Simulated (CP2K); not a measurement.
**GaBr (SMILES [Ga][Br]) at GFN1-xTB**

What is the energy change on altering one bond length of GaBr at GFN1-xTB? 

The calculation is run with CP2K 2026.2.

6 further runs of the same task are left out: 3 that didn't finish, 3 set aside as unsound or not needed.

**1. The molecule**

GaBr has 2 atoms, charge 0, and is taken as a singlet. SMILES: `[Ga][Br]`. The shape is that of a PBE0-D4/def2-TZVP optimisation.

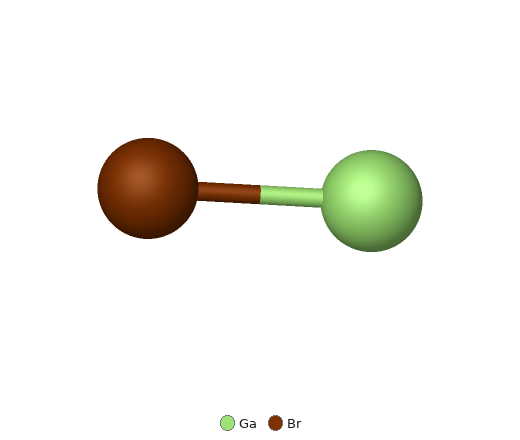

Viewed from a chosen angle; gallium green, bromine brown.

**2. A single-point energy at GFN1-xTB**

Input file run.inp:

```
&GLOBAL
    PROJECT run
    RUN_TYPE ENERGY
    PRINT_LEVEL MEDIUM
&END

&FORCE_EVAL
    METHOD QUICKSTEP
    &DFT
        &QS
            METHOD XTB
            EPS_DEFAULT 1.0E-10
            &XTB
                GFN_TYPE 1
                CHECK_ATOMIC_CHARGES F
            &END
        &END
        &POISSON
            PERIODIC NONE
            POISSON_SOLVER ANALYTIC
        &END
        &SCF
            SCF_GUESS ATOMIC
            EPS_SCF 1.0E-06
            MAX_SCF 100
            ADDED_MOS 8
            &DIAGONALIZATION
                ALGORITHM STANDARD
            &END
            &MIXING
                METHOD BROYDEN_MIXING
                ALPHA 0.4
                NBUFFER 8
            &END
            &SMEAR ON
                METHOD FERMI_DIRAC
                ELECTRONIC_TEMPERATURE [K] 300
            &END
        &END
        &PRINT
            &MOMENTS
                PERIODIC F
                REFERENCE COM
                MAX_MOMENT 1
            &END
            &MO ON
                ENERGIES T
                OCCUPATION_NUMBERS T
                NDIGITS 6
                &EACH
                    QS_SCF 0
                &END
                ADD_LAST NUMERIC
            &END
            &HIRSHFELD OFF
            &END
        &END
    &END
    &SUBSYS
        &CELL
            ABC 16 16 18.4
            PERIODIC NONE
        &END
        &COORD
            SCALED T
            Ga   0.50000000   0.50000000   0.43548125
            Br   0.50000000   0.50000000   0.56451875
        &END
    &END
&END
```

On the command line:

```bash
$ OMP_NUM_THREADS=1 cp2k.psmp run.inp > run.out
```

Standard output:

```text
CP2K| version string:                                       CP2K version 2026.2
[...]
 GLOBAL| Method name                                                        CP2K
[...]
 GLOBAL| Run type                                                         ENERGY
[...]
                             - Atoms:                                          2
[...]
                             - Spherical basis functions:                     18
[...]
 Number of electrons:                                                         10
[...]
     1 NoMix/Diag. 0.40E+00    0.0     0.69843457        -5.2170158923 -5.22E+00
[...]
    21 Broy./Diag. 0.40E+00    0.0     0.00000048        -5.2564121111  3.30E-07
  *** SCF run converged in    21 steps ***
[...]
  Fermi energy:                                                -0.20653058261483
[...]
 TB_DIPOLE| Moment [Debye]          0.00000000       0.00000000      -1.84405184
 TB_DIPOLE| Derivative [a.u.]       0.00000000       0.00000000       0.00000000
[...]
 ENERGY| Total FORCE_EVAL ( QS ) energy [hartree]             -5.256412111079826
[...]
```

Wall time 0.26 s (1 thread of Arm Neoverse V2, shared host).

**3. The distorted shape, same level**

Input file molecule.inp:

```
&GLOBAL
    PROJECT molecule
    RUN_TYPE ENERGY
    PRINT_LEVEL MEDIUM
&END

&FORCE_EVAL
    METHOD Quickstep
    &DFT
        &QS
            METHOD XTB
            EPS_DEFAULT 1.0E-10
            &XTB
                GFN_TYPE 1
                CHECK_ATOMIC_CHARGES F
            &END
        &END
        &POISSON
            PERIODIC NONE
            POISSON_SOLVER ANALYTIC
        &END
        &SCF
            SCF_GUESS ATOMIC
            EPS_SCF 1.0E-06
            MAX_SCF 100
            ADDED_MOS 8
            &DIAGONALIZATION
                ALGORITHM STANDARD
            &END
            &MIXING
                METHOD BROYDEN_MIXING
                ALPHA 0.4
                NBUFFER 8
            &END
            &SMEAR ON
                METHOD FERMI_DIRAC
                ELECTRONIC_TEMPERATURE [K] 300
            &END
        &END
        &PRINT
            &MOMENTS
                PERIODIC F
                REFERENCE COM
                MAX_MOMENT 1
            &END
            &MO ON
                ENERGIES T
                OCCUPATION_NUMBERS T
                NDIGITS 6
                &EACH
                    QS_SCF 0
                &END
                ADD_LAST NUMERIC
            &END
            &HIRSHFELD OFF
            &END
        &END
    &END
    ! structure
    &SUBSYS
        &CELL
            ABC 16 16 18.7
            PERIODIC NONE
        &END
        &COORD
            SCALED T
            Ga   0.50000000   0.50000000   0.42699465
            Br   0.50000000   0.50000000   0.57300535
        &END
    &END
&END
```

On the command line:

```bash
$ OMP_NUM_THREADS=1 cp2k.psmp -i molecule.inp -o molecule.out
```

Standard output:

```text
CP2K| version string:                                       CP2K version 2026.2
[...]
 GLOBAL| Method name                                                        CP2K
[...]
 GLOBAL| Run type                                                         ENERGY
[...]
                             - Atoms:                                          2
[...]
                             - Spherical basis functions:                     18
[...]
 Number of electrons:                                                         10
[...]
     1 NoMix/Diag. 0.40E+00    0.0     1.60415113        -5.1705934415 -5.17E+00
[...]
    17 Broy./Diag. 0.40E+00    0.0     0.00000058        -5.2480060696  2.26E-06
  *** SCF run converged in    17 steps ***
[...]
  Fermi energy:                                                -0.21051991836577
[...]
 TB_DIPOLE| Moment [Debye]          0.00000000       0.00000000      -2.97844016
 TB_DIPOLE| Derivative [a.u.]       0.00000000       0.00000000       0.00000000
[...]
 ENERGY| Total FORCE_EVAL ( QS ) energy [hartree]             -5.248006069584580
[...]
```

It took 0.26 s on 1 thread of Arm Neoverse V2, shared host.

**4. Outcome**

At GFN1-xTB:

| quantity | value |
| --- | --- |
| first shape: total energy | -5.25641 Eh |
| first shape: dipole moment (from atomic charges alone) | 1.84 D |
| first shape: HOMO energy | -10.33 eV |
| first shape: LUMO energy | -4.69 eV |
| first shape: HOMO–LUMO gap | 5.64 eV |
| first shape: dispersion energy | -1.14 kJ/mol |
| distorted shape: total energy | -5.24801 Eh |
| distorted shape: dipole moment (from atomic charges alone) | 2.98 D |
| distorted shape: HOMO energy | -10.08 eV |
| distorted shape: LUMO energy | -4.80 eV |
| distorted shape: HOMO–LUMO gap | 5.28 eV |
| distorted shape: dispersion energy | -1.14 kJ/mol |
| energy change with the Ga1–Br2 bond stretched from 2.374 to 2.730 Å | 0.229 eV |

In words: With the Ga1–Br2 bond stretched from 2.374 to 2.730 Å the energy rises by 0.23 eV (22.1 kJ/mol). The first shape isn't relaxed at this level, so the change isn't measured from a minimum. The dipole (first shape) comes from point charges on the atoms alone, without atomic dipoles, so it is partial. The dipole (distorted shape) comes from point charges on the atoms alone, without atomic dipoles, so it is partial.
